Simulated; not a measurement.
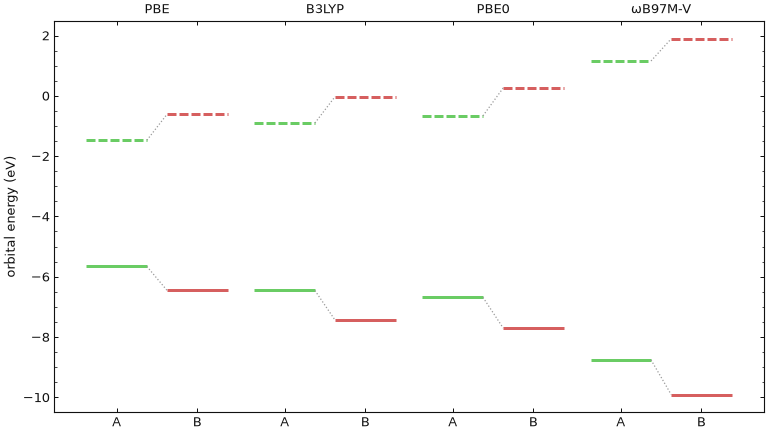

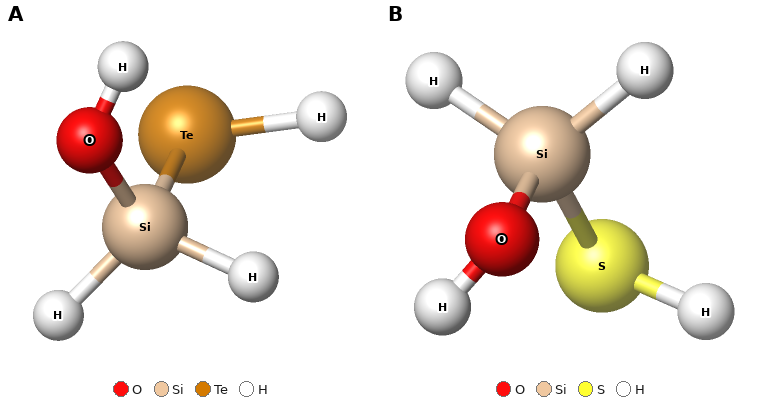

One change: A, SiH₄TeO (SMILES O[SiH2][TeH]), becomes B, SiH₄SO (SMILES O[SiH2]S). TeH on Si is replaced by SH. HOMO (solid) and LUMO (dashed) computed in def2-TZVPP at PBE0-D4/def2-TZVP geometries, both minima by their frequencies, gas phase. Empty levels above zero depend strongly on the basis.

Q: What does the change do to HOMO and LUMO?

A: PBE: the HOMO falls by 0.80 eV, the LUMO rises by 0.86 eV, and the separation goes from 4.18 to 5.84 eV. B3LYP: the HOMO falls by 0.98 eV, the LUMO rises by 0.88 eV, and the separation goes from 5.55 to 7.42 eV. PBE0: the HOMO falls by 1.02 eV, the LUMO rises by 0.92 eV, and the separation goes from 6.02 to 7.96 eV. ωB97M-V: the HOMO falls by 1.15 eV, the LUMO rises by 0.74 eV, and the separation goes from 9.91 to 11.80 eV.

Q: Do the functionals agree on the effect?

A: They agree on the direction for both levels; the HOMO shift lies between −1.15 and −0.80 eV and the LUMO shift between 0.74 and 0.92 eV, while the separations themselves differ by up to 6.0 eV between functionals.

Caveats: core potentials past krypton; spin-orbit coupling is left out, and with Te it can shift these values.
